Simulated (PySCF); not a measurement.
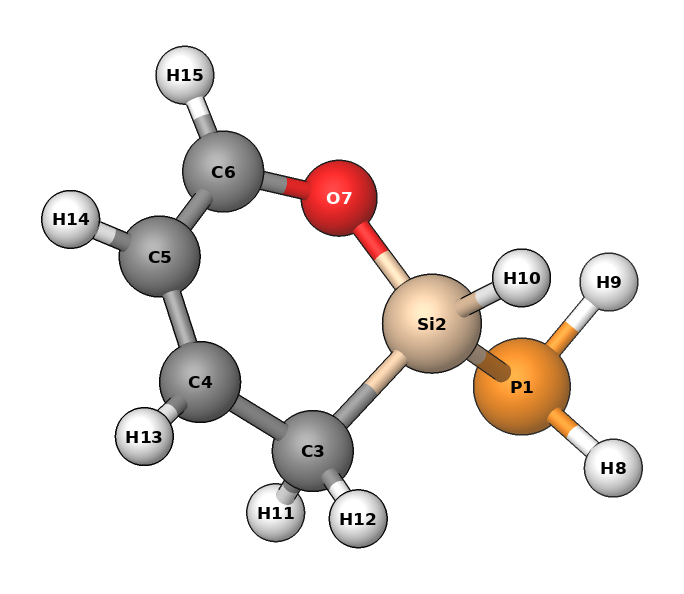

State: neutral, doublet. Computed geometry: GFN2-xTB optimisation. No frequency run is at hand to confirm it as a minimum. Level of theory: UKS B3LYP, pcH-1 on C H O P Si, non-relativistic (PySCF 2.14.0). Fermi-contact and spin-dipolar terms alone, no spin-orbit part.

**Which nucleus has the largest dipolar (anisotropic) hyperfine coupling?**

13C at C4: principal values −50.3, −48.3, 98.5 MHz.

List the isotropic and dipolar parts for the nuclei with the largest dipolar parts, one of each equivalent set.

```json
{"atom": "C4", "isotope": "13C", "a_iso (MHz)": "55.0", "dipolar part (MHz)": "−50.3, −48.3, 98.5"}
{"atom": "C6", "isotope": "13C", "a_iso (MHz)": "53.3", "dipolar part (MHz)": "−50.0, −47.6, 97.6"}
{"atom": "O7", "isotope": "17O", "a_iso (MHz)": "−9.6", "dipolar part (MHz)": "−31.8, 15.3, 16.5"}
{"atom": "C5", "isotope": "13C", "a_iso (MHz)": "−44.8", "dipolar part (MHz)": "−25.5, 9.7, 15.8"}
{"atom": "H13", "isotope": "1H", "a_iso (MHz)": "−40.5", "dipolar part (MHz)": "−24.0, −0.2, 24.3"}
{"atom": "H15", "isotope": "1H", "a_iso (MHz)": "−41.7", "dipolar part (MHz)": "−23.3, −0.9, 24.1"}
{"atom": "H14", "isotope": "1H", "a_iso (MHz)": "11.1", "dipolar part (MHz)": "−5.0, −1.1, 6.1"}
{"atom": "H12", "isotope": "1H", "a_iso (MHz)": "26.8", "dipolar part (MHz)": "−3.1, −2.4, 5.5"}
```

The geometry is semi-empirical. Around P, Si such bond lengths and angles can be off by a tenth of an ångström or more and by several degrees, and values that hang on the shape move with them.

The PySCF run behind this (15 atoms in its input) took 71 s of wall time on one thread of Arm Neoverse V2, with a peak memory of 1 GiB. The host was shared with other jobs, which can slow a run.
